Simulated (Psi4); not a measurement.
# CH6AlNO (SMILES [CH3][Al]([NH2])[OH]) at MP3/6-31G(d) (spherical functions)

What is the vertical ionisation energy of CH6AlNO at MP3/6-31G* (spherical functions)? 

The calculation is run with Psi4 1.11.

1 further run of the same task is left out (set aside as unsound or not needed).

## Step 1: Starting point

The species is CH6AlNO (10 atoms), meant as a singlet with charge 0. As SMILES, `[CH3][Al]([NH2])[OH]`. The coordinates come from a PBE0-D4/def2-TZVP relaxation. This is one conformer, not always the lowest.

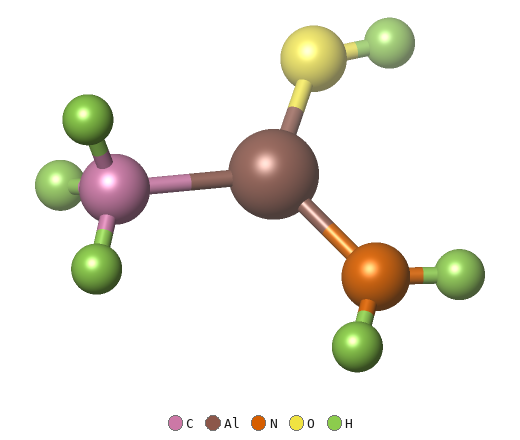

Viewed from a chosen angle; carbon pink, aluminium brown, nitrogen orange, oxygen yellow, hydrogen green.

## Step 2: The energy at MP3/6-31G(d) (spherical functions)

job.py

```python
import psi4

psi4.set_memory(2200000000)
psi4.set_num_threads(1)
psi4.set_output_file('output.dat', False)

molecule = psi4.geometry("""
0 1
C     -2.37406293     2.00197586    -0.15098912
Al     0.68049038    -0.02229877    -0.29082885
N      0.94013875    -2.93550056     1.33565842
O      3.14790578     1.07997848    -2.03032175
H     -3.07609619     2.41299129    -2.05091976
H     -2.01199140     3.82404979     0.75570148
H     -3.88905636     1.06882910     0.89705299
H     -0.45315632    -3.68647772     2.39201533
H      2.45910061    -4.07991870     1.35965795
H      4.73357497     0.23942830    -2.21116854
units au
symmetry c1
""")

psi4.set_options({
    'basis': '6-31G*',
    'puream': True,
    'e_convergence': 1e-09,
    'd_convergence': 1e-08,
    'scf_type': 'pk',
    'num_frozen_docc': 8,
    'mp_type': 'conv',
})

result, w = psi4.energy('mp3', return_wfn=True)
print(f'total energy {result:.8f} hartree = {result * 27.211386:.5f} eV')
for k, v in sorted(psi4.core.scalar_variables().items()):
    print(f'{k:45s} {v:18.10f}')
```

Launch:

```sh
$ python job.py
```

output.dat:

```text
[...]
  Running in c1 symmetry.
[...]
  Nuclear repulsion =  157.806078960589048
[...]
  Multiplicity = 1
[...]
  Nalpha       = 20
  Nbeta        = 20
[...]
    Number of basis functions: 72
[...]
   @RHF iter   1:  -412.42889864994771   -1.14717e+00   9.85889e-03 ADIIS/DIIS
[...]
   @RHF iter  12:  -412.66377136284046   -1.25056e-12   2.10024e-09 DIIS
[...]
    Orbital Energies [Eh]
    ---------------------
    Doubly Occupied:
       1A    -58.430565     2A    -20.521304     3A    -15.516785
       4A    -11.180655     5A     -4.858653     6A     -3.174258
       7A     -3.172708     8A     -3.171127     9A     -1.283965
      10A     -1.097862    11A     -0.909811    12A     -0.664169
      13A     -0.631820    14A     -0.575520    15A     -0.531414
      16A     -0.529318    17A     -0.491343    18A     -0.479429
      19A     -0.420052    20A     -0.389707
[...]
  @RHF Final Energy:  -412.66377136284046
   => Energetics <=
    Nuclear Repulsion Energy =            157.8060789605890477
    One-Electron Energy =                -884.8787698349950688
    Two-Electron Energy =                 314.4089195115655571
    Total Energy =                       -412.6637713628404640
[...]
 Multipole Moments:
 ------------------------------------------------------------------------------------
     Multipole            Electronic (a.u.)      Nuclear  (a.u.)        Total (a.u.)
 ------------------------------------------------------------------------------------
 L = 1.  Multiply by 2.5417464519 to convert [e a0] to [Debye]
 Dipole X            :          3.3231751           -3.1322418            0.1909333
 Dipole Y            :         -0.6761349           -0.0705135           -0.7466484
 Dipole Z            :         -1.0737361            1.4406581            0.3669221
 Magnitude           :                                                    0.8535638
[...]
	SCS-MP2 Total Energy (a.u.)        :  -413.18307483698737
	SOS-MP2 Total Energy (a.u.)        :  -413.17900637139189
[...]
	SOS-PI-MP2 Total Energy (a.u.)     :  -413.21863983358816
[...]
	MP2 Total Energy (a.u.)            :  -413.19121176817845
[...]
	SCS-MP3 Total Energy (a.u.)        :  -413.18932999100377
[...]
	MP3 Total Energy (a.u.)            :  -413.21623238424417
[...]
```

Run time: 8.4 s. Hardware: 1 thread of Intel Xeon Platinum 8259CL at 2.50GHz (Skylake/Cascade Lake), shared host; peak memory 0.37 GiB.

## Step 3: The doublet cation, same level

ch6alno.xyz

```xyz
10
CH6AlNO
C     -1.256300     1.059400    -0.079900
Al     0.360100    -0.011800    -0.153900
N      0.497500    -1.553400     0.706800
O      1.665800     0.571500    -1.074400
H     -1.627800     1.276900    -1.085300
H     -1.064700     2.023600     0.399900
H     -2.058000     0.565600     0.474700
H     -0.239800    -1.950800     1.265800
H      1.301300    -2.159000     0.719500
H      2.504900     0.126700    -1.170100
```

run_ase.py

```python
import numpy as np
from ase.calculators.psi4 import Psi4
from ase.io import read

mol = read('ch6alno.xyz')
calc = Psi4(atoms=mol, method='mp3', basis='6-31G*', memory='2200MB', num_threads=1, charge=1, multiplicity=2, label='ch6alno', reference='uhf')
calc.psi4.set_options({'puream': True, 'e_convergence': 1e-09, 'd_convergence': 1e-08, 'scf_type': 'pk', 'num_frozen_docc': 8, 'maxiter': 100, 'mp_type': 'conv'})
mol.calc = calc

print(f'energy: {mol.get_potential_energy():.6f} eV')
```

Launch:

```sh
$ python run_ase.py
```

ch6alno.dat:

```text
[...]
  Running in c1 symmetry.
[...]
  Nuclear repulsion =  157.806078875420610
[...]
  Multiplicity = 2
[...]
  Nalpha       = 20
  Nbeta        = 19
[...]
    Number of basis functions: 72
[...]
   @UHF iter   1:  -412.17364456506010   -8.91920e-01   8.28655e-03 DIIS/ADIIS
[...]
   @UHF iter  17:  -412.35977249924258   -1.64846e-12   3.76081e-09 DIIS
[...]
   @S^2 Observed:                7.578364463E-01
[...]
    Orbital Energies [Eh]
    ---------------------
    Alpha Occupied:
       1A    -58.672017     2A    -20.712381     3A    -15.936748
       4A    -11.352130     5A     -5.101057     6A     -3.415797
       7A     -3.415545     8A     -3.411918     9A     -1.530863
      10A     -1.469724    11A     -1.077036    12A     -1.013373
      13A     -0.957466    14A     -0.877602    15A     -0.844349
      16A     -0.695953    17A     -0.693835    18A     -0.682888
      19A     -0.660606    20A     -0.603346
    Alpha Virtual:
      21A     -0.096268    22A     -0.074001    23A     -0.015080
      24A      0.002573    25A      0.030498    26A      0.072581
[...]
  @UHF Final Energy:  -412.35977249924258
   => Energetics <=
    Nuclear Repulsion Energy =            157.8060788754206101
    One-Electron Energy =                -875.1813192197353146
    Two-Electron Energy =                 305.0154678450721804
    Total Energy =                       -412.3597724992425810
  UHF NO Occupations:
  HONO-2 :   18  A 1.9992135
  HONO-1 :   19  A 1.9974240
[...]
 Multipole Moments:
 ------------------------------------------------------------------------------------
     Multipole            Electronic (a.u.)      Nuclear  (a.u.)        Total (a.u.)
 ------------------------------------------------------------------------------------
 L = 1.  Multiply by 2.5417464519 to convert [e a0] to [Debye]
 Dipole X            :          3.4107770           -3.1322418            0.2785352
 Dipole Y            :         -2.8162189           -0.0705135           -2.8867325
 Dipole Z            :          0.1658910            1.4406581            1.6065492
 Magnitude           :                                                    3.3153893
[...]
	SCS-MP2 Total Energy (a.u.)        :  -412.84063929877539
	SOS-MP2 Total Energy (a.u.)        :  -412.83772838094802
[...]
	SOS-PI-MP2 Total Energy (a.u.)     :  -412.87449421800233
[...]
	MP2 Total Energy (a.u.)            :  -412.84646113443011
[...]
	SCS-MP3 Total Energy (a.u.)        :  -412.84815067145087
[...]
	MP3 Total Energy (a.u.)            :  -412.87650662513198
[...]
```

The script printed:

```text
energy: -11234.942002 eV
```

Wall time 12 s (1 thread of Intel Xeon Platinum 8259CL at 2.50GHz (Skylake/Cascade Lake), shared host); peak memory 0.39 GiB.

## Step 4: Results

At MP3/6-31G* (spherical functions), 8 core orbitals frozen:

| quantity | value |
| --- | --- |
| singlet CH6AlNO: total energy | -413.21623 Eh |
| singlet CH6AlNO: HOMO energy (Hartree–Fock orbitals) | -10.60 eV |
| singlet CH6AlNO: LUMO energy (Hartree–Fock orbitals) | 3.42 eV |
| singlet CH6AlNO: HOMO–LUMO gap (Hartree–Fock orbitals) | 14.03 eV |
| singlet CH6AlNO: correlation energy (8 core orbitals frozen) | -552.5 mEh |
| doublet cation: total energy | -412.87651 Eh |
| doublet cation: HOMO energy (Hartree–Fock orbitals) (highest over α and β) | -16.42 eV |
| doublet cation: LUMO energy (Hartree–Fock orbitals) (lowest over α and β) | -6.54 eV |
| doublet cation: correlation energy (8 core orbitals frozen) | -516.7 mEh |
| doublet cation: ⟨S²⟩ of the reference determinant | 0.758 |
| vertical ionisation energy (to the doublet cation) | 9.244 eV |

**Reading.** The vertical ionisation energy comes to 9.24 eV (892 kJ/mol).
